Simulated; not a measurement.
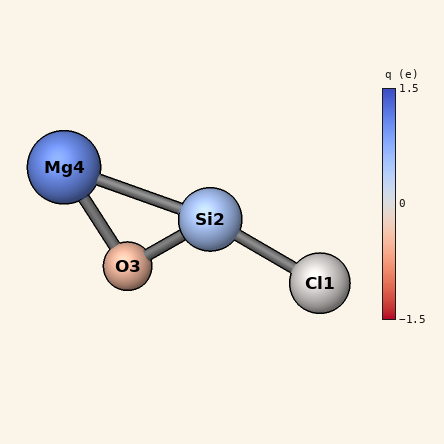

Atoms are coloured by their Mulliken charges. State: charge +1, singlet. The computed structure is the end point of a PBE0-D4/def2-TZVP optimisation. No frequency run is at hand to confirm it as a minimum. Method: RKS PBE0-D4/def2-TZVP.

List the Mulliken charges.

| atom | value (e) |
| --- | --- |
| Cl1 | −0.03 |
| Si2 | 0.48 |
| O3 | −0.46 |
| Mg4 | 1.01 |

Mulliken values depend strongly on the basis set and can even reverse the polarity of a bond.

The PBE0-D4/def2-TZVP relaxation behind this (4 atoms in its input) needed 20 s of wall time on 2 threads of Arm Neoverse V1. The host was shared, so the time is rough. The program was a development build.
